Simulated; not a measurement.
## Run report: Ta$_{4}$O, geometry relaxation (part 1 of 2)

The run: geometry relaxation of Ta$_{4}$O (C2/m, 5 atoms in the cell). Method and program: DFT, PBE, plane waves, PAW, no spin polarisation.

The structure was made by a generator, so it may or may not be a known phase. Some settings of this run were made unusual or wrong on purpose. Figures and captions count atoms from 1; the log counts them from 0 in places.

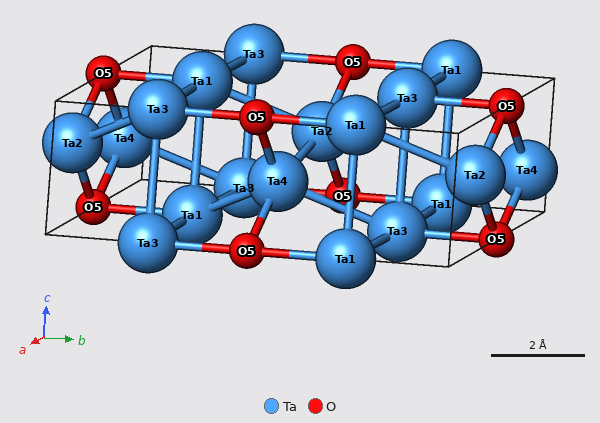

Figure 1. The input geometry (ball-and-stick view of the cell 2 times as large as that of the calculation, set on its symmetry axes, seen slightly off an axis; atoms are numbered from 1 in the order of the input).

Input file
```yaml
crystal:
  lattice:
    - [2.9695675115, -4.6659627526, 0.0]
    - [2.9695675115, 4.6659627526, 0.0]
    - [-0.6223538383, 0.0, 2.8373196042]
  atoms:
    - { symbol: Ta, position: [0.2548107017, 0.7451892983, 0.0] }
    - { symbol: Ta, position: [0.7807025994, 0.7807025994, 0.5967592823] }
    - { symbol: Ta, position: [0.7451892983, 0.2548107017, 0.0] }
    - { symbol: Ta, position: [0.2192974006, 0.2192974006, 0.4032407177] }
    - { symbol: O, position: [0.5, 0.5, 0.0] }
basis:
  ecutwfc: 420
kpoints:
  mp_grid: { grid: [1, 1, 1] }
hamiltonian:
  xc: pbe
scf:
  occupations: { method: gaussian, width: 0.1 }
  max_iter: 80
output:
  forces: true
  eigenvalues: true
  stress: true
relax:
  adjacent_minimum: "off"
  f_tol: 0.01
  max_steps: 80
  cell: { stress_tol: 0.05 }
```

Run on 1 thread of AMD EPYC (Zen 5), 192 GiB of memory available, shared host.

Launch command:
```bash
dft run input.yaml --threads 1 --pin off --max-ram 2560MiB --backend cpu --events-out ev --progress --plain --runs-dir out
```

What the program printed
```
The last accepted step is kept in [file] (removed where the run ends without a failure and the disk answers)
Engine: dft, x86_64-unknown-linux-gnu
Pseudopotentials: kind: paw
Pseudopotential: Ta, paw, valence charge 13, recommended cutoff 420 eV (normal), Ta.paw
Pseudopotential: O, paw, valence charge 6, recommended cutoff 420 eV (normal), O.paw
Functional definition: PBE
  parameter kappa = 0.804
  parameter beta = 0.06672455060314922
  exchange = pbe_x(kappa = kappa, mu = beta*pi^2/3)
  correlation = pbe_c(beta = beta)
Crystal: 5 atoms, lattice volume = 78.627 Å³
Basis set: ecut = 420 eV, 1527 PW (Γ), exchange–correlation on 80×80×40 points (8 copies of the dense FFT grid, shifted against one another)
Bands: 35, of which v1, the nominal top of the filled ones, is band 29 counted from 1 (28 counted from 0)
Symmetry: 4 space group operations
Space group: C2/m (ITA 12), of the structure as read, at distance tolerance 4.3e-5 Å
k-points: 1
Non-local potential: Ta, projectors of the file, l = 0: 3, l = 1: 2, l = 2: 2, l = 3: 1
Non-local potential: O, projectors of the file, l = 0: 2, l = 1: 2, l = 2: 1
PAW form: soft (Blöchl's): semilocal exchange-correlation on the pseudo side does not see the compensation charge
PAW one-centre angular grid: Ta, 590 points (default); XC on 64 Gauss nodes
PAW one-centre angular grid: O, 110 points (default); XC on 64 Gauss nodes
Initial density: superposition of atomic densities (neutral atoms: chi_scale 0, normalization atom), corrected by the library's trained network
Initial wavefunctions: pseudopotential atomic-orbital guess
Functional: x = pbe(κ = 0.804, μ = 0.2195149727645171), c = pbe(β = 0.06672455060314922)
SCF iter   1: F=—  HF=-40298.718118 eV  |F-HF|=—  |Δ(HF+E_count)|=         —  Δρ=1.00e-1  dr2=7.10e0  ethr=1.77e-3  ⟨swp⟩=5.0  Hψ=137  notcnv=0
preconditioner: auto → Resta (q_TF=auto, 2.593 Å⁻¹)  ε∞=10.4  [insulator: Δε(μ)=0.950 eV  Ē_g=6.958 eV  σ=0.100 eV  W_gap=1.00  n_scr=26 (ndim 8)  ℏωp=21.4 eV  f_vac=0.000  D(μ)=0.00/eV (n_scr^D=0)  ε∞_Penn≈10.4]
SCF iter   2: F=—  HF=-40297.336429 eV  |F-HF|=—  |Δ(HF+E_count)|=    1.38e0  Δρ=5.55e-2  dr2=2.03e0  ethr=1.77e-3  ⟨swp⟩=2.0  Hψ=61  notcnv=0  defer=1
SCF iter   3: F=—  HF=-40296.949528 eV  |F-HF|=—  |Δ(HF+E_count)|=   3.87e-1  Δρ=3.83e-2  dr2=1.37e0  ethr=1.77e-3  ⟨swp⟩=3.0  Hψ=63  notcnv=0
SCF iter   4: F=—  HF=-40296.817357 eV  |F-HF|=—  |Δ(HF+E_count)|=   1.32e-1  Δρ=7.79e-3  dr2=4.32e-2  ethr=1.77e-3  ⟨swp⟩=2.0  Hψ=51  notcnv=0
SCF iter   5: F=—  HF=-40296.814876 eV  |F-HF|=—  |Δ(HF+E_count)|=   2.48e-3  Δρ=7.60e-3  dr2=7.32e-2  ethr=7.44e-5  ⟨swp⟩=3.0  Hψ=57  notcnv=0
SCF iter   6: F=—  HF=-40296.809889 eV  |F-HF|=—  |Δ(HF+E_count)|=   4.99e-3  Δρ=1.27e-3  dr2=1.12e-3  ethr=7.44e-5  ⟨swp⟩=2.0  Hψ=36  notcnv=0
SCF iter   7: F=—  HF=-40296.809949 eV  |F-HF|=—  |Δ(HF+E_count)|=   6.03e-5  Δρ=1.67e-3  dr2=3.13e-3  ethr=1.92e-6  ⟨swp⟩=2.0  Hψ=47  notcnv=0
SCF iter   8: F=—  HF=-40296.809685 eV  |F-HF|=—  |Δ(HF+E_count)|=   2.64e-4  Δρ=3.17e-4  dr2=1.17e-4  ethr=1.92e-6  ⟨swp⟩=2.0  Hψ=36  notcnv=0
SCF iter   9: F=—  HF=-40296.809685 eV  |F-HF|=—  |Δ(HF+E_count)|=   6.90e-8  Δρ=1.45e-5  dr2=3.14e-7  ethr=2.01e-7  ⟨swp⟩=1.0  Hψ=35  notcnv=0
SCF iter  10: F=—  HF=-40296.809733 eV  |F-HF|=—  |Δ(HF+E_count)|=   4.79e-5  Δρ=4.74e-6  dr2=1.17e-8  ethr=1.72e-10  ⟨swp⟩=7.0  Hψ=170  notcnv=0
SCF iter  11: F=-40296.809733 eV  HF=-40296.809733 eV  |F-HF|=8.88e-10  |Δ(HF+E_count)|=  4.00e-10  Δρ=1.48e-6  dr2=1.63e-9  ethr=2.02e-11  ⟨swp⟩=2.0  Hψ=112  notcnv=0
SCF 1 converged in 11 iterations: F = -40296.809733 eV  dr2 = 1.63e-9
  greatest PAW one-centre occupation: 0.999 electrons in one spin orbital (limit 2), on the Ta atom at site 2 (counted from 0), in its partial waves of l = 0
relax step   1: F+E_penalty+E_count = -40296.80973318 eV  Δ(F+E_penalty+E_count) = +0.000e0 eV  max|allowed force component| = 1.309e0 eV/Å  Δτ_max = 0.0000 Å  P = +16.683 GPa  Ω = 78.627 Å³  (11 SCF iters, dr2 threshold 1.00e-7 eV, accepted)
Crystal: 5 atoms, lattice volume = 82.148 Å³
Basis set: ecut = 420 eV, 1617 PW (Γ), exchange–correlation on 80×80×40 points (8 copies of the dense FFT grid, shifted against one another)
Initial density: handed on by an earlier stage of this run
Initial wavefunctions: those handed on with the density
iter 1 solved again at ethr=1.23e-3 eV; its pass at ethr=3.10e-3 eV (dr2=7.14e-1 eV) is discarded
SCF iter   1: F=—  HF=-40298.908588 eV  |F-HF|=—  |Δ(HF+E_count)|=         —  Δρ=3.46e-2  dr2=7.13e-1  ethr=1.23e-3  ⟨swp⟩=1.0  Hψ=214  notcnv=0
preconditioner: auto → Resta (q_TF=auto, 2.575 Å⁻¹)  ε∞=10.9  [insulator: Δε(μ)=0.296 eV  Ē_g=6.634 eV  σ=0.100 eV  W_gap=0.96  n_scr=22 (ndim 8)  ℏωp=20.9 eV  f_vac=0.000  D(μ)=2.53/eV (n_scr^D=14)  ε∞_Penn≈10.9]
SCF iter   2: F=—  HF=-40298.767116 eV  |F-HF|=—  |Δ(HF+E_count)|=   1.41e-1  Δρ=1.49e-2  dr2=1.42e-1  ethr=1.23e-3  ⟨swp⟩=2.0  Hψ=39  notcnv=0
SCF iter   3: F=—  HF=-40298.740683 eV  |F-HF|=—  |Δ(HF+E_count)|=   2.64e-2  Δρ=4.33e-3  dr2=1.76e-2  ethr=2.45e-4  ⟨swp⟩=2.0  Hψ=36  notcnv=0
SCF iter   4: F=—  HF=-40298.740093 eV  |F-HF|=—  |Δ(HF+E_count)|=   5.90e-4  Δρ=2.88e-3  dr2=7.47e-3  ethr=3.03e-5  ⟨swp⟩=2.0  Hψ=38  notcnv=0
SCF iter   5: F=—  HF=-40298.739470 eV  |F-HF|=—  |Δ(HF+E_count)|=   6.23e-4  Δρ=1.25e-3  dr2=1.68e-3  ethr=1.29e-5  ⟨swp⟩=1.0  Hψ=43  notcnv=0
SCF iter   6: F=—  HF=-40298.739382 eV  |F-HF|=—  |Δ(HF+E_count)|=   8.78e-5  Δρ=6.71e-4  dr2=4.68e-4  ethr=2.90e-6  ⟨swp⟩=1.0  Hψ=34  notcnv=0
SCF iter   7: F=—  HF=-40298.739302 eV  |F-HF|=—  |Δ(HF+E_count)|=   7.99e-5  Δρ=1.16e-4  dr2=1.21e-5  ethr=8.07e-7  ⟨swp⟩=1.0  Hψ=34  notcnv=0
SCF iter   8: F=—  HF=-40298.739301 eV  |F-HF|=—  |Δ(HF+E_count)|=   9.90e-7  Δρ=7.28e-5  dr2=5.95e-6  ethr=2.09e-8  ⟨swp⟩=2.0  Hψ=46  notcnv=0
SCF iter   9: F=-40298.739300 eV  HF=-40298.739300 eV  |F-HF|=1.55e-8  |Δ(HF+E_count)|=   5.78e-7  Δρ=4.44e-6  dr2=2.34e-8  ethr=8.62e-10  ⟨swp⟩=8.0  Hψ=153  notcnv=0
SCF 2 converged in 9 iterations: F = -40298.739300 eV  dr2 = 2.34e-8
  greatest PAW one-centre occupation: 0.999 electrons in one spin orbital (limit 2), on the Ta atom at site 3 (counted from 0), in its partial waves of l = 0
relax step   2: F+E_penalty+E_count = -40298.73930029 eV  Δ(F+E_penalty+E_count) = -1.930e0 eV  max|allowed force component| = 1.032e0 eV/Å  Δτ_max = 0.0371 Å  P = +8.662 GPa  Ω = 82.148 Å³  energy of the carried Pulay correction = -4.389e-3 eV  (9 SCF iters, dr2 threshold 5.00e-7 eV, accepted)
[... from here on the SCF iterations and repeated set-up lines of each step are left out, up to the last step ...]
SCF 3 converged in 8 iterations: F = -40300.520299 eV  dr2 = 1.74e-7
relax step   3: F+E_penalty+E_count = -40300.52029852 eV  Δ(F+E_penalty+E_count) = -1.781e0 eV  max|allowed force component| = 1.195e0 eV/Å  Δτ_max = 0.0279 Å  P = +5.387 GPa  Ω = 85.084 Å³  energy of the carried Pulay correction = -7.905e-3 eV  (8 SCF iters, dr2 threshold 5.00e-7 eV, accepted)
SCF 4 converged in 9 iterations: F = -40301.755155 eV  dr2 = 6.30e-8
relax step   4: F+E_penalty+E_count = -40301.75515497 eV  Δ(F+E_penalty+E_count) = -1.235e0 eV  max|allowed force component| = 9.306e-1 eV/Å  Δτ_max = 0.0177 Å  P = +5.776 GPa  Ω = 88.149 Å³  energy of the carried Pulay correction = -1.144e-2 eV  (9 SCF iters, dr2 threshold 5.00e-7 eV, accepted)
SCF 5 converged in 7 iterations: F = -40302.001050 eV  dr2 = 1.40e-7
relax step   5: F+E_penalty+E_count = -40302.00104989 eV  Δ(F+E_penalty+E_count) = -2.459e-1 eV  max|allowed force component| = 7.397e-1 eV/Å  Δτ_max = 0.0322 Å  P = +0.612 GPa  Ω = 93.127 Å³  energy of the carried Pulay correction = -1.693e-2 eV  (7 SCF iters, dr2 threshold 5.00e-7 eV, accepted)
SCF 6 converged in 6 iterations: F = -40302.094473 eV  dr2 = 2.24e-7
relax step   6: F+E_penalty+E_count = -40302.09447298 eV  Δ(F+E_penalty+E_count) = -9.342e-2 eV  max|allowed force component| = 7.051e-1 eV/Å  Δτ_max = 0.0739 Å  P = +1.007 GPa  Ω = 92.533 Å³  energy of the carried Pulay correction = -1.629e-2 eV  (6 SCF iters, dr2 threshold 5.00e-7 eV, accepted)
SCF 7 converged in 7 iterations: F = -40302.150025 eV  dr2 = 3.88e-8
relax step   7: F+E_penalty+E_count = -40302.15002548 eV  Δ(F+E_penalty+E_count) = -5.555e-2 eV  max|allowed force component| = 7.931e-1 eV/Å  Δτ_max = 0.1440 Å  P = +1.212 GPa  Ω = 92.232 Å³  energy of the carried Pulay correction = -1.596e-2 eV  (7 SCF iters, dr2 threshold 5.00e-7 eV, accepted)
SCF 8 converged in 7 iterations: F = -40302.057586 eV  dr2 = 4.44e-7
relax step   8: F+E_penalty+E_count = -40302.05758634 eV  Δ(F+E_penalty+E_count) = +9.244e-2 eV  max|allowed force component| = 7.855e-1 eV/Å  Δτ_max = 0.1366 Å  P = -1.742 GPa  Ω = 94.695 Å³  energy of the carried Pulay correction = -1.859e-2 eV  (7 SCF iters, dr2 threshold 5.00e-7 eV, rejected (line search))
SCF 9 converged in 10 iterations: F = -40302.222273 eV  dr2 = 4.09e-12
relax step   9: F+E_penalty+E_count = -40302.22227337 eV  Δ(F+E_penalty+E_count) = -7.225e-2 eV  max|allowed force component| = 1.367e-1 eV/Å  Δτ_max = 0.0702 Å  P = -1.871 GPa  Ω = 93.109 Å³  energy of the carried Pulay correction = -1.691e-2 eV  (10 SCF iters, accepted)
SCF 10 converged in 6 iterations: F = -40302.233938 eV  dr2 = 4.89e-7
relax step  10: F+E_penalty+E_count = -40302.23393775 eV  Δ(F+E_penalty+E_count) = -1.166e-2 eV  max|allowed force component| = 3.380e-2 eV/Å  Δτ_max = 0.0105 Å  P = +0.370 GPa  Ω = 92.519 Å³  energy of the carried Pulay correction = -1.627e-2 eV  (6 SCF iters, dr2 threshold 5.00e-7 eV, accepted)
SCF 11 converged in 6 iterations: F = -40302.234203 eV  dr2 = 6.67e-8
relax step  11: F+E_penalty+E_count = -40302.23420272 eV  Δ(F+E_penalty+E_count) = -2.650e-4 eV  max|allowed force component| = 3.027e-2 eV/Å  Δτ_max = 0.0189 Å  P = -0.018 GPa  Ω = 92.644 Å³  energy of the carried Pulay correction = -1.641e-2 eV  (6 SCF iters, dr2 threshold 5.00e-7 eV, accepted)
SCF 12 converged in 6 iterations: F = -40302.234228 eV  dr2 = 3.30e-8
relax step  12: F+E_penalty+E_count = -40302.23422839 eV  Δ(F+E_penalty+E_count) = -2.568e-5 eV  max|allowed force component| = 9.240e-3 eV/Å  Δτ_max = 0.0063 Å  P = -0.175 GPa  Ω = 92.843 Å³  energy of the carried Pulay correction = -1.662e-2 eV  (6 SCF iters, dr2 threshold 1.66e-7 eV, accepted)
SCF 13 converged in 6 iterations: F = -40302.234520 eV  dr2 = 5.22e-9
relax step  13: F+E_penalty+E_count = -40302.23451995 eV  Δ(F+E_penalty+E_count) = -2.916e-4 eV  max|allowed force component| = 4.981e-3 eV/Å  Δτ_max = 0.0013 Å  P = +0.026 GPa  Ω = 92.693 Å³  energy of the carried Pulay correction = -1.646e-2 eV  (6 SCF iters, dr2 threshold 2.18e-7 eV, accepted)
SCF 14 converged in 6 iterations: F = -40302.234520 eV  dr2 = 7.35e-10
relax step  14: F+E_penalty+E_count = -40302.23451971 eV  Δ(F+E_penalty+E_count) = +2.411e-7 eV  max|allowed force component| = 1.523e-3 eV/Å  Δτ_max = 0.0014 Å  P = -0.003 GPa  Ω = 92.703 Å³  energy of the carried Pulay correction = -1.647e-2 eV  (6 SCF iters, dr2 threshold 8.96e-9 eV, accepted)
SCF 15 converged in 8 iterations: F = -40302.344291 eV  dr2 = 4.48e-12
relax step  15: F+E_penalty+E_count = -40302.34429140 eV  Δ(F+E_penalty+E_count) = -1.098e-1 eV  max|allowed force component| = 1.885e-2 eV/Å  Δτ_max = 0.0000 Å  P = +1.139 GPa  Ω = 92.703 Å³  stress off target by 2.05e0 GPa  SCF on the basis re-selected at this cell (its energy is not comparable with the rows above)  (8 SCF iters)
SCF 16 converged in 6 iterations: F = -40302.349808 eV  dr2 = 9.65e-8
relax step  16: F+E_penalty+E_count = -40302.34980829 eV  Δ(F+E_penalty+E_count) = -5.517e-3 eV  max|allowed force component| = 1.668e-2 eV/Å  Δτ_max = 0.0155 Å  P = +0.075 GPa  Ω = 93.455 Å³  energy of the carried Pulay correction = -7.414e-4 eV  (6 SCF iters, dr2 threshold 5.00e-7 eV, accepted)
SCF 17 converged in 6 iterations: F = -40302.349911 eV  dr2 = 2.46e-8
relax step  17: F+E_penalty+E_count = -40302.34991077 eV  Δ(F+E_penalty+E_count) = -1.025e-4 eV  max|allowed force component| = 2.261e-2 eV/Å  Δτ_max = 0.0125 Å  P = -0.121 GPa  Ω = 93.501 Å³  energy of the carried Pulay correction = -7.914e-4 eV  (6 SCF iters, dr2 threshold 1.07e-7 eV, accepted)
SCF 18 converged in 7 iterations: F = -40302.348521 eV  dr2 = 5.78e-9
relax step  18: F+E_penalty+E_count = -40302.34852101 eV  Δ(F+E_penalty+E_count) = +1.390e-3 eV  max|allowed force component| = 1.207e-1 eV/Å  Δτ_max = 0.0103 Å  P = +0.316 GPa  Ω = 93.217 Å³  energy of the carried Pulay correction = -4.901e-4 eV  (7 SCF iters, dr2 threshold 1.53e-7 eV, rejected (line search))
SCF 19 converged in 9 iterations: F = -40302.350094 eV  dr2 = 2.54e-12
relax step  19: F+E_penalty+E_count = -40302.35009434 eV  Δ(F+E_penalty+E_count) = -1.836e-4 eV  max|allowed force component| = 3.053e-3 eV/Å  Δτ_max = 0.0021 Å  P = -0.022 GPa  Ω = 93.444 Å³  energy of the carried Pulay correction = -7.289e-4 eV  (9 SCF iters, accepted)
SCF 20 converged in 6 iterations: F = -40302.350108 eV  dr2 = 1.57e-10
relax step  20: F+E_penalty+E_count = -40302.35010791 eV  Δ(F+E_penalty+E_count) = -1.357e-5 eV  max|allowed force component| = 1.448e-3 eV/Å  Δτ_max = 0.0002 Å  P = +0.026 GPa  Ω = 93.441 Å³  energy of the carried Pulay correction = -7.228e-4 eV  (6 SCF iters, dr2 threshold 1.51e-8 eV, accepted)
SCF 21 converged in 6 iterations: F = -40302.350104 eV  dr2 = 2.25e-11
relax step  21: F+E_penalty+E_count = -40302.35010401 eV  Δ(F+E_penalty+E_count) = +3.895e-6 eV  max|allowed force component| = 7.530e-4 eV/Å  Δτ_max = 0.0005 Å  P = +0.001 GPa  Ω = 93.445 Å³  energy of the carried Pulay correction = -7.286e-4 eV  (6 SCF iters, dr2 threshold 1.26e-8 eV, accepted)
iter 1 solved again at ethr=4.55e-8 eV; its pass at ethr=3.10e-3 eV (dr2=2.64e-5 eV) is discarded
SCF iter   1: F=—  HF=-40302.351005 eV  |F-HF|=—  |Δ(HF+E_count)|=         —  Δρ=1.86e-4  dr2=1.13e-6  ethr=4.55e-8  ⟨swp⟩=3.0  Hψ=239  notcnv=0
SCF iter   2: F=—  HF=-40302.351096 eV  |F-HF|=—  |Δ(HF+E_count)|=   9.10e-5  Δρ=9.43e-5  dr2=2.82e-7  ethr=1.95e-9  ⟨swp⟩=2.0  Hψ=48  notcnv=0
SCF iter   3: F=—  HF=-40302.351119 eV  |F-HF|=—  |Δ(HF+E_count)|=   2.36e-5  Δρ=5.15e-6  dr2=2.33e-9  ethr=4.86e-10  ⟨swp⟩=2.0  Hψ=43  notcnv=0
SCF iter   4: F=—  HF=-40302.351120 eV  |F-HF|=—  |Δ(HF+E_count)|=   5.17e-8  Δρ=7.23e-7  dr2=1.35e-10  ethr=4.02e-12  ⟨swp⟩=2.0  Hψ=48  notcnv=0
iter 5 did not close the SCF: its close was put off for the readings that it lacked (scf_convergence_deferred on its scf_iter line)
SCF iter   5: F=-40302.351120 eV  HF=-40302.351120 eV  |F-HF|=1.46e-11  |Δ(HF+E_count)|=  6.62e-10  Δρ=1.50e-7  dr2=1.65e-11  ethr=1.00e-12  ⟨swp⟩=2.0  Hψ=43  notcnv=0
SCF iter   6: F=-40302.351120 eV  HF=-40302.351120 eV  |F-HF|=1.46e-11  |Δ(HF+E_count)|=  7.28e-12  Δρ=3.62e-8  dr2=1.43e-12  ethr=1.00e-12  ⟨swp⟩=4.0  Hψ=128  notcnv=0
SCF 22 converged in 6 iterations: F = -40302.351120 eV  dr2 = 1.43e-12
relax step  22: F+E_penalty+E_count = -40302.35111951 eV  Δ(F+E_penalty+E_count) = -1.015e-3 eV  max|allowed force component| = 5.832e-4 eV/Å  Δτ_max = 0.0000 Å  P = +0.006 GPa  Ω = 93.445 Å³  stress off target by 3.64e-2 GPa  SCF on the basis re-selected at this cell (its energy is not comparable with the rows above)  (6 SCF iters)
```

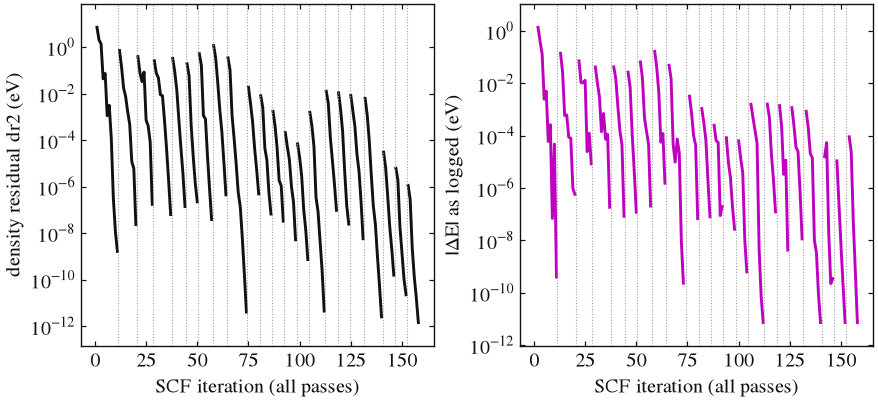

Figure 2. Convergence of the self-consistent field: density residual dr2 and size of the energy change against the SCF iteration. The dotted lines part the SCF passes of the relaxation: geometry steps, rejected trials and re-solves on a re-selected basis. The 22 passes take 6 to 11 iterations each, 158 in all.

Run time: the run behind this (5 atoms in its input) needed 8.6 s on one thread of AMD EPYC 9R45 (Zen 5). The machine was shared, and the program was a development build.
